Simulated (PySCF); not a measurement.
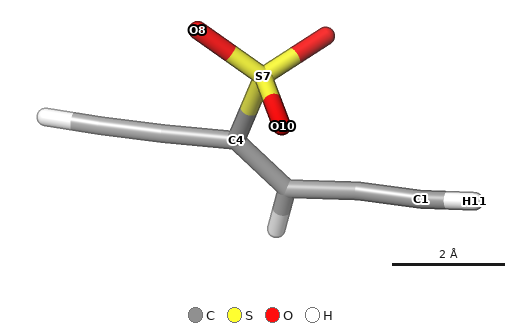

The structure as given in the input (stick view, seen at a tilt; atoms are numbered from 1 in the order of the input).

## Spin–spin coupling calculation of C6H3O3S (charge −1)

System: C6H3O3S, charge −1.
Method: PBE0/def2-SVPD indirect spin-spin coupling, non-relativistic, IEF-PCM dimethylsulfoxide (PySCF 2.14.0).

The geometry comes from this level: GFN2-xTB. It belongs to a series of runs on one base structure; here: solvent dimethylsulfoxide; PBE0/def2-SVPD; grid level 4; level_shift 0.1. Figures and captions count atoms from 1; the log counts them from 0 in places.

### The input
```
{"job": {"kind": "j", "xc": "PBE0", "basis": "def2-SVPD", "solvent": "dimethylsulfoxide", "grid": 4, "scf": {"level_shift": 0.1}}, "charge": -1, "multiplicity": 1}
C      2.901080     0.518044    -0.809832
C      1.879191    -0.068625    -0.570374
C      0.778996    -0.902596    -0.319482
C     -0.409104    -0.408749     0.038745
C     -1.555018    -1.136604     0.316016
C     -2.576293    -1.724985     0.570719
S     -0.538757     1.424585     0.180544
O     -1.917714     1.688077     0.571945
O     -0.203695     1.888688    -1.160588
O      0.442819     1.753032     1.207512
H      3.725864     1.138713    -0.994759
H      0.953261    -1.972808    -0.431897
H     -3.485017    -2.196287     0.799979
```

The first line tells a small driver script what to run in PySCF; the rest is the geometry in Å.

Hardware: 1 CPU thread, shared host.

Command:
```bash
OMP_NUM_THREADS=1 python <driver script> task.json out
```

### What the program printed
```
final grid: 332248 points
cycle   1  E = -852.8525564274  dE =  2.355e+00  |g| = 1.278e+00  |ddm| = 2.043e+01
cycle   2  E = -852.6142107589  dE =  2.383e-01  |g| = 1.752e+00  |ddm| = 4.170e+00
cycle   3  E = -853.1637750441  dE = -5.496e-01  |g| = 1.839e-01  |ddm| = 2.410e+00
cycle   4  E = -853.1706314687  dE = -6.856e-03  |g| = 6.174e-02  |ddm| = 4.870e-01
cycle   5  E = -853.1715261915  dE = -8.947e-04  |g| = 1.517e-02  |ddm| = 1.854e-01
cycle   6  E = -853.1715782458  dE = -5.205e-05  |g| = 5.316e-03  |ddm| = 7.130e-02
cycle   7  E = -853.1715834776  dE = -5.232e-06  |g| = 2.003e-03  |ddm| = 1.703e-02
cycle   8  E = -853.1715843885  dE = -9.108e-07  |g| = 3.699e-04  |ddm| = 7.950e-03
cycle   9  E = -853.1715844358  dE = -4.728e-08  |g| = 9.224e-05  |ddm| = 1.710e-03
cycle  10  E = -853.1715844401  dE = -4.331e-09  |g| = 4.812e-05  |ddm| = 4.006e-04
cycle  11  E = -853.1715844409  dE = -8.176e-10  |g| = 2.081e-05  |ddm| = 1.515e-04
level shift removed, Fock matrix diagonalised once more
converged SCF energy = -853.1715844409

Indirect spin-spin couplings (Hz)
  i      j    bonds     total        FC       PSO       DSO        SD
  0 C   10 H    1    324.419   326.060    -2.198     0.557         -
  0 C   11 H    3     10.999    10.728     0.657    -0.386         -
  0 C   12 H    6     -2.980    -2.824     0.057    -0.213         -
  1 C   10 H    2     43.093    39.403     4.788    -1.098         -
  1 C   11 H    2    -12.312   -11.873    -0.308    -0.131         -
  1 C   12 H    5      3.516     3.559     0.171    -0.214         -
  2 C   10 H    3      9.418     9.681     0.181    -0.445         -
  2 C   11 H    1    221.423   220.414     0.001     1.009         -
  2 C   12 H    4     -8.127    -7.756    -0.101    -0.269         -
  3 C   10 H    4     -8.075    -7.529    -0.282    -0.265         -
  3 C   11 H    2    -12.591   -11.284    -1.100    -0.207         -
  3 C   12 H    3     10.160    10.463     0.084    -0.387         -
  4 C   10 H    5      3.569     3.624     0.177    -0.233         -
  4 C   11 H    3     12.816    12.712    -0.024     0.128         -
  4 C   12 H    2     46.219    42.572     4.754    -1.107         -
  5 C   10 H    6     -2.993    -2.844     0.069    -0.217         -
  5 C   11 H    4     -4.772    -4.577    -0.066    -0.129         -
  5 C   12 H    1    328.921   330.664    -2.262     0.519         -
  6 S   10 H    5      0.382     0.412     0.008    -0.038         -
  6 S   11 H    3      5.778     5.784     0.077    -0.083         -
  6 S   12 H    4     -1.339    -1.322     0.035    -0.053         -
  7 O   11 H    4     -1.169    -1.251    -0.141     0.223         -
  8 O   10 H    6      0.367     0.400    -0.033     0.000         -
  8 O   11 H    4      0.251     0.195    -0.105     0.161         -
  9 O   10 H    6      0.360     0.395    -0.034    -0.001         -
  9 O   11 H    4      0.238     0.182    -0.105     0.162         -
 10 H   11 H    4     -4.658    -4.287     1.145    -1.515         -
 10 H   12 H    7      0.841     1.114     0.479    -0.752         -
 11 H   12 H    5      1.646     1.937     0.464    -0.756         -
```

### Summary

| quantity | value |
| --- | --- |
| outcome | converged |
| total energy | −853.171584 hartree |
| HOMO | −6.83 eV |
| LUMO | −1.91 eV |
| wall time | 56 s |
| peak memory | 1.2 GiB |

### Remarks

Settings chosen away from the usual ones: solvent dimethylsulfoxide; PBE0/def2-SVPD; grid level 4; level_shift 0.1.

Hardware used: one thread of AMD EPYC 7B13. The machine was shared with other jobs.
